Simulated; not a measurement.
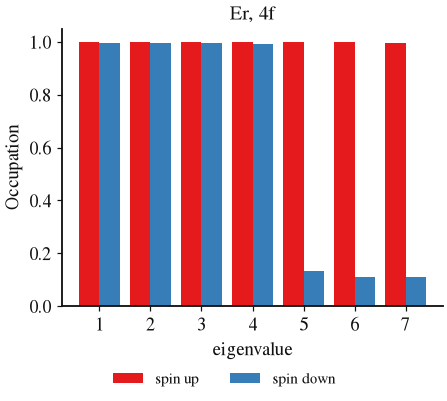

Eigenvalues of the local occupation matrix of the f shell (Löwdin-orthogonalised atomic projectors).

Calculation on KErSe2, space group R-3m, 4 atoms in the cell, NaFeO2 type.

Method: DFT PBEsol, scalar-relativistic, plane waves, PAW, spin-polarised, 8×8×8 k mesh, 420 eV cutoff, Gaussian smearing of 0.05 eV.

### How many states of the shell are filled, counting eigenvalues over 0.6?

Counting eigenvalues over 0.6 as filled, Er has 11 filled f states (f¹¹), 7 up and 4 down; the eigenvalues sum to 11.3. The small eigenvalues come from mixing with neighbours' orbitals.

The run may have settled in a state above the lowest, so this need not be the ground state. The structure was built from a prototype or by substitution, so it need not be a known phase. Spin-orbit coupling is left out, which matters for Er.

Cost: the run behind this (4 atoms in its input, 3 SCF iterations) took 49 s (wall time) on 4 threads (processor not recorded). The program was a development build.
